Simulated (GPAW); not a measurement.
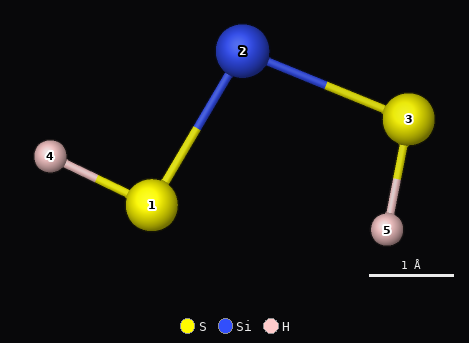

Figure 1. The starting structure (ball-and-stick view, seen on its broad side; atoms are numbered from 1 in the order of the input). Bond lengths as drawn: H–S 1.34 to 1.35 Å and S–Si 2.14 to 2.15 Å.

# Run report: SiH$_{2}$S$_{2}$, molecular dynamics (part 1 of 2)

The run: molecular dynamics of SiH$_{2}$S$_{2}$, SMILES S[Si]S. Method and program: RPBE/dzp, scalar-relativistic datasets (GPAW 26.7.0).

The geometry comes from this level: PBE0-D4/def2-TZVP.

## The input (h2s2si_md.py)
```python
import numpy as np
from ase import units
from ase.io import read
from ase.md.nvtberendsen import NVTBerendsen
from ase.md.velocitydistribution import MaxwellBoltzmannDistribution, Stationary, ZeroRotation
from gpaw import GPAW

atoms = read('h2s2si.sdf')
atoms.center(vacuum=2.5)

dft = GPAW(mode='lcao',
           basis='dzp',
           h=0.18,
           xc='RPBE',
           maxiter=60,
           symmetry='off',
           txt='h2s2si.txt')
atoms.calc = dft

rng = np.random.default_rng(545)
MaxwellBoltzmannDistribution(atoms, temperature_K=100, rng=rng)
Stationary(atoms)
ZeroRotation(atoms)
dyn = NVTBerendsen(atoms, timestep=1.0 * units.fs, temperature_K=100, taut=50 * units.fs, trajectory='md.traj', logfile='-')
dyn.run(50)
```

## File h2s2si.sdf
```

     RDKit          3D

  5  4  0  0  0  0  0  0  0  0999 V2000
   -0.6407   -1.0238   -0.5412 S   0  0  0  0  0  0  0  0  0  0  0  0
   -0.6552    0.9689    0.2378 Si  0  0  0  0  0  3  0  0  0  0  0  0
    1.4265    1.1173    0.7342 S   0  0  0  0  0  0  0  0  0  0  0  0
   -1.9547   -1.0422   -0.8251 H   0  0  0  0  0  0  0  0  0  0  0  0
    1.8741   -0.0939    0.3529 H   0  0  0  0  0  0  0  0  0  0  0  0
  2  1  2  0
  3  2  1  0
  4  1  1  0
  5  3  1  0
M  CHG  2   1   1   2  -1
M  END
$$$$
```

Launched with:
```bash
python h2s2si_md.py > h2s2si_md.log
```

## Log
```
DeprecationWarning: Use thermalize_momenta
Time[ps]      Etot[eV]     Epot[eV]     Ekin[eV]    T[K]
0.0000         -18.3990     -18.5150       0.1160   179.4
0.0010         -18.4004     -18.5159       0.1155   178.7
0.0020         -18.4024     -18.5200       0.1176   182.0
0.0030         -18.4046     -18.5185       0.1139   176.2
0.0040         -18.4061     -18.5059       0.0998   154.5
0.0050         -18.4070     -18.4863       0.0793   122.7
0.0060         -18.4072     -18.4691       0.0619    95.7
0.0070         -18.4074     -18.4620       0.0547    84.6
0.0080         -18.4076     -18.4656       0.0579    89.7
0.0090         -18.4079     -18.4730       0.0651   100.7
0.0100         -18.4080     -18.4751       0.0671   103.8
0.0110         -18.4074     -18.4678       0.0604    93.4
0.0120         -18.4065     -18.4578       0.0514    79.5
0.0130         -18.4059     -18.4568       0.0509    78.8
0.0140         -18.4061     -18.4698       0.0637    98.5
0.0150         -18.4069     -18.4897       0.0829   128.2
0.0160         -18.4077     -18.5041       0.0964   149.2
0.0170         -18.4078     -18.5065       0.0987   152.8
0.0180         -18.4079     -18.5026       0.0946   146.4
0.0190         -18.4082     -18.5010       0.0928   143.6
0.0200         -18.4087     -18.5074       0.0987   152.6
0.0210         -18.4097     -18.5205       0.1108   171.5
0.0220         -18.4106     -18.5328       0.1222   189.0
0.0230         -18.4114     -18.5356       0.1242   192.2
0.0240         -18.4119     -18.5261       0.1142   176.7
0.0250         -18.4116     -18.5104       0.0988   152.8
0.0260         -18.4118     -18.4996       0.0879   136.0
0.0270         -18.4126     -18.4980       0.0854   132.1
0.0280         -18.4136     -18.4989       0.0853   132.0
0.0290         -18.4142     -18.4927       0.0785   121.4
0.0300         -18.4143     -18.4767       0.0625    96.7
0.0310         -18.4136     -18.4568       0.0432    66.8
0.0320         -18.4128     -18.4423       0.0294    45.5
0.0330         -18.4123     -18.4388       0.0265    41.0
0.0340         -18.4120     -18.4448       0.0328    50.8
0.0350         -18.4117     -18.4528       0.0410    63.5
0.0360         -18.4114     -18.4547       0.0433    67.1
0.0370         -18.4104     -18.4485       0.0381    59.0
0.0380         -18.4091     -18.4419       0.0328    50.7
0.0390         -18.4082     -18.4458       0.0376    58.1
0.0400         -18.4082     -18.4630       0.0548    84.8
0.0410         -18.4087     -18.4847       0.0760   117.5
0.0420         -18.4090     -18.4993       0.0903   139.6
0.0430         -18.4091     -18.5031       0.0941   145.5
0.0440         -18.4090     -18.5016       0.0926   143.3
0.0450         -18.4091     -18.5033       0.0942   145.7
0.0460         -18.4097     -18.5135       0.1038   160.6
0.0470         -18.4111     -18.5303       0.1192   184.4
0.0480         -18.4126     -18.5452       0.1326   205.1
0.0490         -18.4141     -18.5503       0.1362   210.7
0.0500         -18.4152     -18.5432       0.1280   198.0
```

## Trajectory as extended XYZ (Å, eV, eV/Å), 38 of the 51 frames kept, from step=0 to step=50
```
5
Properties=species:S:1:pos:R:3:forces:R:3 step=0 time_fs=0.0 energy=-18.51499 temperature=179.4
S     3.8140    2.5184    2.7839    0.6829  -0.7337  -0.1296
Si    3.7995    4.5111    3.5629   -0.6606   0.5593   0.0842
S     5.8812    4.6595    4.0593    0.4532   0.7045   0.3704
H     2.5000    2.5000    2.5000   -0.7179  -0.0077  -0.1559
H     6.3288    3.4483    3.6780    0.2622  -0.6321  -0.1935
5
Properties=species:S:1:pos:R:3:forces:R:3 step=1 time_fs=1.0 energy=-18.51591 temperature=178.7
S     3.8135    2.5182    2.7836    0.6483  -0.7588  -0.1488
Si    3.8004    4.5108    3.5625   -0.7340   0.6176   0.0999
S     5.8822    4.6607    4.0605    0.4708   0.5539   0.3097
H     2.4962    2.4846    2.5032   -0.6397   0.0160  -0.1340
H     6.2927    3.4401    3.6579    0.2932  -0.5451  -0.1466
5
Properties=species:S:1:pos:R:3:forces:R:3 step=3 time_fs=3.0 energy=-18.51851 temperature=176.2
S     3.8132    2.5171    2.7828    0.1347  -0.8050  -0.2651
Si    3.8013    4.5109    3.5617   -0.8462   0.7028   0.1273
S     5.8845    4.6636    4.0632    0.5832  -0.1444   0.0353
H     2.4725    2.4553    2.5065   -0.0872   0.0667  -0.0066
H     6.2290    3.4113    3.6148    0.2152   0.0486   0.0747
5
Properties=species:S:1:pos:R:3:forces:R:3 step=4 time_fs=4.0 energy=-18.50589 temperature=154.5
S     3.8131    2.5162    2.7824   -0.1698  -0.8223  -0.3238
Si    3.8013    4.5114    3.5614   -0.8826   0.7294   0.1387
S     5.8859    4.6650    4.0646    0.6169  -0.5095  -0.1202
H     2.4579    2.4419    2.5078    0.2460   0.1062   0.0622
H     6.2007    3.3964    3.5939    0.1891   0.3598   0.2019
5
Properties=species:S:1:pos:R:3:forces:R:3 step=5 time_fs=5.0 energy=-18.48631 temperature=122.7
S     3.8129    2.5150    2.7818   -0.4029  -0.8294  -0.3631
Si    3.8010    4.5120    3.5611   -0.9051   0.7436   0.1480
S     5.8875    4.6662    4.0659    0.6159  -0.7836  -0.2488
H     2.4457    2.4299    2.5098    0.5089   0.1394   0.1138
H     6.1742    3.3853    3.5751    0.2139   0.5957   0.3216
5
Properties=species:S:1:pos:R:3:forces:R:3 step=7 time_fs=7.0 energy=-18.46203 temperature=84.6
S     3.8122    2.5120    2.7803   -0.5177  -0.7903  -0.3597
Si    3.7995    4.5142    3.5607   -0.9085   0.7347   0.1597
S     5.8912    4.6680    4.0684    0.5165  -0.9407  -0.3609
H     2.4371    2.4108    2.5174    0.6475   0.1751   0.1404
H     6.1276    3.3822    3.5476    0.2754   0.7130   0.4002
5
Properties=species:S:1:pos:R:3:forces:R:3 step=8 time_fs=8.0 energy=-18.46557 temperature=89.7
S     3.8117    2.5102    2.7794   -0.3804  -0.7360  -0.3146
Si    3.7983    4.5157    3.5606   -0.8901   0.7107   0.1617
S     5.8933    4.6685    4.0694    0.4284  -0.8080  -0.3304
H     2.4420    2.4041    2.5233    0.5227   0.1762   0.1118
H     6.1079    3.3912    3.5396    0.3374   0.5767   0.3575
5
Properties=species:S:1:pos:R:3:forces:R:3 step=9 time_fs=9.0 energy=-18.47298 temperature=100.7
S     3.8110    2.5081    2.7784   -0.1283  -0.6565  -0.2451
Si    3.7968    4.5174    3.5606   -0.8591   0.6751   0.1616
S     5.8956    4.6688    4.0704    0.3227  -0.5456  -0.2428
H     2.4519    2.3992    2.5303    0.2749   0.1627   0.0557
H     6.0914    3.4058    3.5350    0.4126   0.3121   0.2557
5
Properties=species:S:1:pos:R:3:forces:R:3 step=11 time_fs=11.0 energy=-18.46782 temperature=93.4
S     3.8096    2.5034    2.7762    0.5349  -0.4446  -0.0750
Si    3.7929    4.5216    3.5606   -0.7601   0.5721   0.1554
S     5.9003    4.6689    4.0721    0.1014   0.1851   0.0325
H     2.4763    2.3940    2.5454   -0.3965   0.1109  -0.0665
H     6.0709    3.4409    3.5319    0.5348  -0.4401  -0.0498
5
Properties=species:S:1:pos:R:3:forces:R:3 step=12 time_fs=12.0 energy=-18.45783 temperature=79.5
S     3.8090    2.5009    2.7751    0.7814  -0.3354  -0.0057
Si    3.7905    4.5239    3.5607   -0.6923   0.5051   0.1490
S     5.9027    4.6690    4.0730    0.0084   0.4733   0.1443
H     2.4844    2.3933    2.5522   -0.6424   0.0917  -0.1063
H     6.0679    3.4540    3.5304    0.5641  -0.7207  -0.1795
5
Properties=species:S:1:pos:R:3:forces:R:3 step=14 time_fs=14.0 energy=-18.46978 temperature=98.5
S     3.8087    2.4954    2.7728    0.7262  -0.1571   0.0443
Si    3.7851    4.5292    3.5611   -0.5254   0.3463   0.1316
S     5.9076    4.6696    4.0749   -0.0942   0.4514   0.1079
H     2.4811    2.3941    2.5628   -0.6348   0.0726  -0.1062
H     6.0783    3.4586    3.5217    0.5444  -0.6820  -0.1694
5
Properties=species:S:1:pos:R:3:forces:R:3 step=15 time_fs=15.0 energy=-18.48974 temperature=128.2
S     3.8089    2.4926    2.7717    0.4314  -0.0931   0.0307
Si    3.7821    4.5320    3.5614   -0.4300   0.2575   0.1206
S     5.9100    4.6701    4.0759   -0.1027   0.1579  -0.0384
H     2.4698    2.3955    2.5665   -0.3772   0.0824  -0.0709
H     6.0913    3.4505    3.5147    0.4891  -0.3778  -0.0335
5
Properties=species:S:1:pos:R:3:forces:R:3 step=16 time_fs=16.0 energy=-18.50408 temperature=149.2
S     3.8092    2.4898    2.7706    0.0585  -0.0366   0.0081
Si    3.7789    4.5349    3.5617   -0.3278   0.1634   0.1079
S     5.9123    4.6707    4.0769   -0.0937  -0.2015  -0.2162
H     2.4550    2.3976    2.5695   -0.0246   0.0877  -0.0303
H     6.1090    3.4386    3.5073    0.3967   0.0153   0.1407
5
Properties=species:S:1:pos:R:3:forces:R:3 step=18 time_fs=18.0 energy=-18.50255 temperature=146.4
S     3.8098    2.4842    2.7683   -0.5645   0.0790  -0.0173
Si    3.7723    4.5409    3.5624   -0.1153  -0.0314   0.0791
S     5.9169    4.6716    4.0786   -0.0690  -0.7393  -0.4870
H     2.4277    2.4043    2.5748    0.5340   0.0868   0.0266
H     6.1545    3.4187    3.4981    0.2072   0.5885   0.3925
5
Properties=species:S:1:pos:R:3:forces:R:3 step=19 time_fs=19.0 energy=-18.50100 temperature=143.6
S     3.8099    2.4814    2.7672   -0.7135   0.1424  -0.0079
Si    3.7690    4.5438    3.5628   -0.0058  -0.1303   0.0633
S     5.9192    4.6717    4.0793   -0.0740  -0.8261  -0.5343
H     2.4207    2.4089    2.5778    0.6608   0.0736   0.0369
H     6.1805    3.4162    3.4986    0.1373   0.7051   0.4415
5
Properties=species:S:1:pos:R:3:forces:R:3 step=20 time_fs=20.0 energy=-18.50736 temperature=152.6
S     3.8098    2.4787    2.7661   -0.7299   0.2090   0.0186
Si    3.7656    4.5467    3.5632    0.1039  -0.2282   0.0472
S     5.9214    4.6716    4.0797   -0.1020  -0.7764  -0.5170
H     2.4200    2.4142    2.5810    0.6519   0.0511   0.0264
H     6.2078    3.4204    3.5034    0.0680   0.6995   0.4283
5
Properties=species:S:1:pos:R:3:forces:R:3 step=22 time_fs=22.0 energy=-18.53280 temperature=189.0
S     3.8089    2.4735    2.7640   -0.3841   0.3523   0.1169
Si    3.7591    4.5522    3.5641    0.3190  -0.4175   0.0147
S     5.9257    4.6708    4.0803   -0.2521  -0.2882  -0.3036
H     2.4360    2.4264    2.5880    0.2614  -0.0007  -0.0419
H     6.2638    3.4477    3.5243    0.0625   0.2569   0.2095
5
Properties=species:S:1:pos:R:3:forces:R:3 step=23 time_fs=23.0 energy=-18.53559 temperature=192.2
S     3.8082    2.4710    2.7629   -0.0782   0.4291   0.1813
Si    3.7561    4.5547    3.5645    0.4242  -0.5098  -0.0028
S     5.9278    4.6702    4.0804   -0.3745   0.0866  -0.1389
H     2.4488    2.4328    2.5910   -0.0530  -0.0221  -0.0829
H     6.2923    3.4664    3.5384    0.0964  -0.0714   0.0423
5
Properties=species:S:1:pos:R:3:forces:R:3 step=24 time_fs=24.0 energy=-18.52608 temperature=176.7
S     3.8075    2.4688    2.7619    0.2361   0.5055   0.2459
Si    3.7531    4.5571    3.5650    0.5259  -0.5989  -0.0205
S     5.9297    4.6696    4.0805   -0.5086   0.4585   0.0227
H     2.4610    2.4391    2.5933   -0.3947  -0.0494  -0.1304
H     6.3216    3.4846    3.5528    0.1364  -0.3970  -0.1114
```

Run time: the GPAW run behind this (5 atoms in its input) needed 1.8 min of wall time on one thread of Arm Neoverse V1. The host was shared with other jobs.
